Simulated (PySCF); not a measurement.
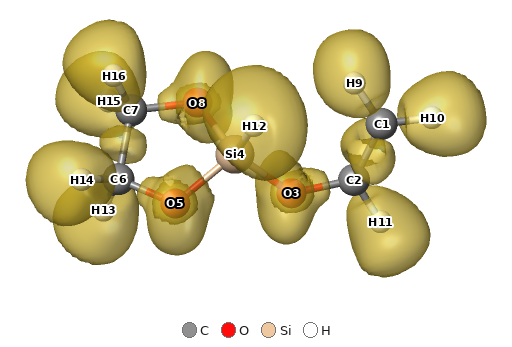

C₄H₈O₃Si (SMILES C=CO[SiH]1OCCO1). Isosurface of the electron localisation function at 0.75 (yellow), seen across its widest extent. Core shells and regions of very low density are left out.

Geometry: GFN2-xTB.

Method: PySCF 2.14.0, PBE0/def2-SVPD, SCF density, gas phase.

Input file:

```
{"job": {"kind": "uv", "xc": "PBE0", "basis": "def2-SVPD", "nstates": 6, "ntriplets": 2}, "charge": 0, "multiplicity": 1}
C      3.168157    -0.039893     0.248132
C      2.423639    -1.042279    -0.176695
O      1.081449    -1.108184    -0.131051
Si    -0.002744    -0.224760     0.666945
O     -1.414750    -1.038563     0.644750
C     -2.454778    -0.249412     0.148142
C     -1.914705     1.180291    -0.081737
O     -0.519109     1.113696    -0.121874
H      2.722695     0.837159     0.680365
H      4.237686    -0.072471     0.164821
H      2.847776    -1.931388    -0.627598
H      0.384620     0.084626     2.035437
H     -2.805247    -0.691890    -0.789111
H     -3.275333    -0.245104     0.870186
H     -2.271620     1.606977    -1.021079
H     -2.215334     1.830139     0.746438
```

Run with:

```sh
OMP_NUM_THREADS=1 python probes_run.py task.json out
```

Identify the bonds, lone pairs and shells in this picture.

Answer. The ELF exceeds this value in two regions between bonded C–C atoms (shared pairs), eight regions around hydrogen nuclei and three regions on O in which the atom's valence shell and bonds are merged.

Values along some short contacts:
C–C (1.32 Å): the ELF peaks at about 0.90 between the atoms; a multiple bond. C–O (1.34 Å): the ELF peaks at about 0.90 between the atoms: a polar covalent bond.

Time and hardware: the TDDFT PBE0/def2-SVPD run behind this (16 atoms in its input) needed 48 s of wall time on one thread of Arm Neoverse V2, with a peak memory of 0.96 GiB. The host was shared, so the time is rough.
